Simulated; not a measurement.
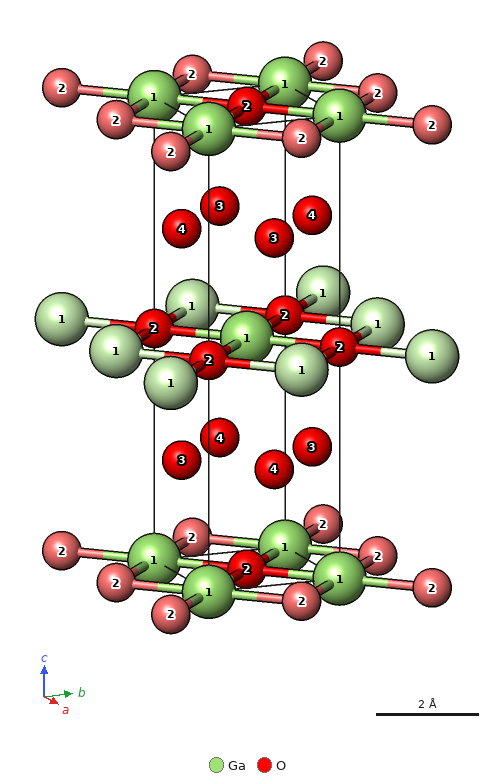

**Figure 1.** The input geometry (ball-and-stick view of the cell 2 times as large as that of the calculation, set on its symmetry axes, seen slightly off an axis; neighbours outside the cell are drawn fainter; atoms are numbered from 1 in the order of the input).

## Single-point calculation, with input and output: GaO3

- system: GaO3 (I4/mmm, 4 atoms in the cell)
- method: DFT, revPBE, plane waves, PAW

The structure was built on a prototype by a generator; it need not be a known phase.

**Input**
```yaml
crystal:
  lattice:
    - [-1.3959608919, 1.3959608919, 4.7071714836]
    - [1.3959608919, -1.3959608919, 4.7071714836]
    - [1.3959608919, 1.3959608919, -4.7071714836]
  atoms:
    - { symbol: Ga, position: [0.0, 0.0, 0.0] }
    - { symbol: O, position: [0.5, 0.5, 0.0] }
    - { symbol: O, position: [0.25, 0.75, 0.5] }
    - { symbol: O, position: [0.75, 0.25, 0.5] }
kpoints:
  mp_grid: { grid: [33, 33, 33] }
hamiltonian:
  xc: revpbe
scf:
  occupations: { method: gaussian, width: 0.1 }
  algorithm: direct_min
output:
  forces: true
  eigenvalues: true
  stress: true
```

Hardware: 1 thread of Intel Xeon (Sapphire Rapids), 64 GiB of memory available, shared host.

Launched with:
```bash
dft run input.yaml --threads 1 --pin off --max-ram 2560MiB --backend cpu --events-out ev --progress --plain --runs-dir out
```

**Output**
```
basis.fft_grid_basis auto: the FFT boxes are laid along the combinations [[1, 0, 1], [0, 1, 1], [0, 0, 1]] of the cell's own vectors, 2.792, 2.792 and 5.104 Å long. The dense box has 20×20×36 points. Along the cell's own vectors, as sized, it would have 36×36×36, 3.24 times as many. Of the 16 symmetry operations that the crystal satisfies within crystal.symmetry.tolerance (time reversal apart; of a slab, those that keep its plane) the dense box along the cell's own vectors carries 16, and the one as laid loses 12 of those. basis.fft_grid_basis: typed keeps the cell's own vectors: state it where this run's energies or levels are differenced outside the engine with another run's, or held beside a run that keeps those vectors.
Engine: dft, x86_64-unknown-linux-gnu
Pseudopotentials: kind: paw
Pseudopotential: Ga, paw, valence charge 13, recommended cutoff 420 eV (normal), Ga.paw
Pseudopotential: O, paw, valence charge 6, recommended cutoff 420 eV (normal), O.paw
Functional definition: revPBE
  parameter kappa = 1.245
  parameter beta = 0.06672455060314922
  exchange = pbe_x(kappa = kappa, mu = beta*pi^2/3)
  correlation = pbe_c(beta = beta)
Error: memory limit exceeded: the `scf loop` phase needs 5.24 GiB against the run's memory maximum of 2.50 GiB; largest carriers: free-energy minimisation 4.20 GiB, wavefunctions 0.56 GiB, unmodelled-tail allowance 0.28 GiB, plane-wave basis 0.12 GiB, non-local projections 0.05 GiB; non-local projections is the array of inner products of the pseudopotential's projectors with the orbitals, which an SCF loop keeps beside the orbitals for the next solve to start from, for a minimisation of the free energy, a PAW set's density build and a projected closing non-local energy to read, projectors by bands for every k-point of every spin channel, and up to twice that for orbitals of two components: no plan sheds it and a spill directory takes the orbitals, not it: fewer bands or k-points take less; wavefunction blocks cannot be spilled: direct minimisation (scf.algorithm: direct_min) keeps further sets of wavefunction blocks in memory
with nothing else changed it takes a maximum of at least 5.24 GiB, with nothing to spare, and 5.77 GiB leaves up to a tenth: --max-ram 5.77GiB where that set the maximum, else more of the term that did, and with no share typed, where 5.77 GiB is over 0.88 of the host's memory or its container's limit, a share of 0.88 or more that holds the maximum too (--max-ram-frac F), where one does; The budget is ten elevenths of this run's memory maximum, which was set by `override`, `--max-ram`. Only more of that lifts it, as far as the next of its terms, where there is one: `probe`, the memory found free on the host or within its container's limit (plus what this process already holds); `hard-limit-fraction`, `--max-ram-frac`'s share of the host's memory or its container's limit, at most the whole. Or run on fewer --threads (every phase holds memory for each worker), or reduce the deck (k-points, bands, cutoff, basis.xc_grid; a resume cannot: its deck is fixed); --dry-run prints the memory plan (there is none under scf.eigensolver.kind: dense, nor of a phonons: deck that is refused for the q-mesh of its integrals; under relax.cell it leaves out what runs after the relaxation; the manual's page Python interface lists what else it leaves out, under The engine at run.memory_plan())
```

**What the run reported**

```csv
quantity,value
outcome,refused by the program
space group (tolerance 0.01 Å),I4/mmm (139)
```

**What went wrong**

Settings chosen away from the usual ones: hamiltonian.xc set to revpbe (from pbe); kpoints.mp_grid.grid set to [33, 33, 33] (from [22, 22, 22]); scf.algorithm set to direct_min; basis.ecutwfc removed. The program refused the input: “memory limit exceeded: the `scf loop` phase needs 5.24 GiB against the run's memory maximum of 2.50 GiB; largest carriers: free-energy minimisation 4.20 GiB, wavefunctions 0.56 GiB, unmodelled-tail allowance 0.28 GiB, plane-wave basis 0.12 GiB, non-local projections 0.05 GiB …”

Time and hardware: the run behind this (4 atoms in its input) lasted 2.9 s of wall time on one thread of Intel Xeon Platinum 8488C (Sapphire Rapids). The machine was shared, so the time is rough. The program was a development build.
